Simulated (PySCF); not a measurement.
```xyz
12
charge 0, multiplicity 1
C    -1.3889    0.2494   -0.2356
C    -0.3554   -0.5195   -0.0009
C    -0.4065   -2.0467   -0.0013
C     1.0142   -0.0179    0.3510
Cl    2.2172   -0.2316   -0.9299
H    -2.3388   -0.2564   -0.6174
H    -1.3945    1.2572   -0.3158
H    -0.4508   -2.4043    1.0194
H     0.4592   -2.4352   -0.4703
H    -1.4175   -2.3814   -0.4353
H     1.1205    1.0613    0.6150
H     1.2790   -0.6836    1.1760
```

Geometry: a frame of a GFN2-xTB molecular-dynamics simulation, not a minimum.

Describe the molecule in this file.

It has 12 atoms: 4 carbon, 7 hydrogen and 1 chlorine (C₄H₇Cl). Its SMILES string is `C=C(C)CCl`. It has no ring. Among its groups: alkene, C–Cl bond. Coordination: 2 C trigonal planar; 2 C tetrahedral.

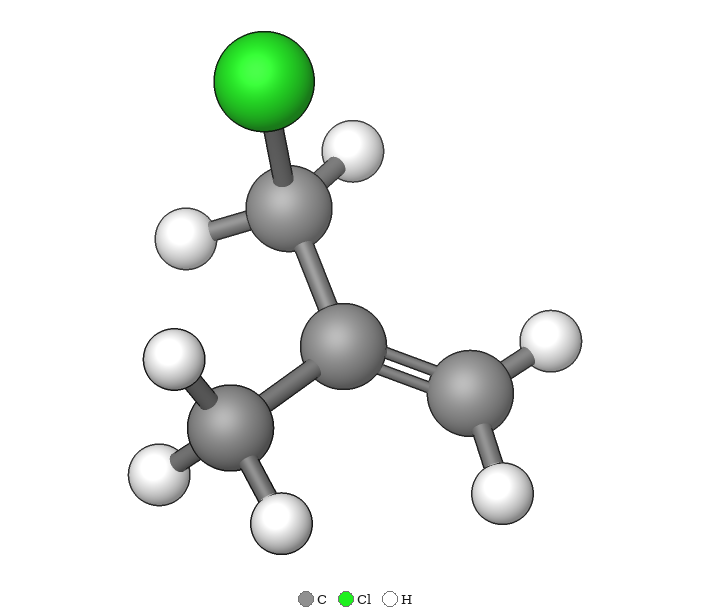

Run time: the PBE0/pcSseg-1 NMR shielding run behind this (12 atoms in its input) took 25 s of wall time on one thread (processor not recorded).
